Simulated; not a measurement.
```xyz
10

S     0.4679    0.5562    2.0520
C     0.9494    0.5205    0.2970
C    -0.0851   -0.1023   -0.5495
B    -1.2469   -0.7493   -0.9384
S    -0.0617   -0.0984   -2.3815
H    -0.6243    1.3327    1.8834
H     1.2020    1.5374   -0.0470
H     1.8898   -0.0586    0.2820
H     0.7128   -1.1843   -2.7156
H    -2.2951   -1.3115   -0.9760
```

Method: UKS PBE0/def2-SVP.

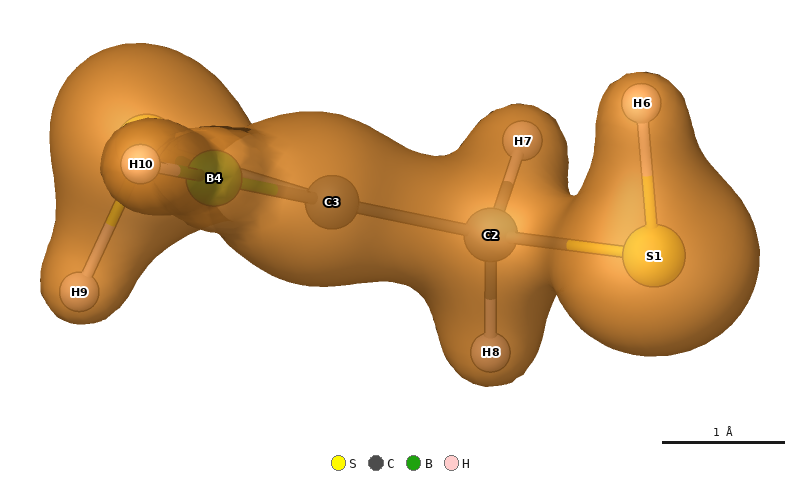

C₂H₅BS₂. Isosurface of the total electron density at 0.8 e/Å³ (orange), seen from one side.

Question: How is the density connected at this value?

Answer: At this value the surface is in one piece. It bridges the shortest C–B (1.39 Å), C–C (1.47 Å) and C–S (1.82 Å) contacts, where the density stays above the isovalue. It is pinched off along the shortest B–S (1.98 Å) contacts. On the grid the lowest density along these lines, outside the cores, is 1.5 e/Å³ (C–B, 1.39 Å), 1.8 e/Å³ (C–C, 1.47 Å), 1.2 e/Å³ (C–S, 1.82 Å) and 0.68 e/Å³ (B–S, 1.98 Å).

Time and hardware: the PBE0/def2-SVP relaxation behind this (10 atoms in its input) needed 1.7 min on 2 threads of Arm Neoverse N1, with a peak memory of 0.35 GiB. The host was shared, and the program was a development build.
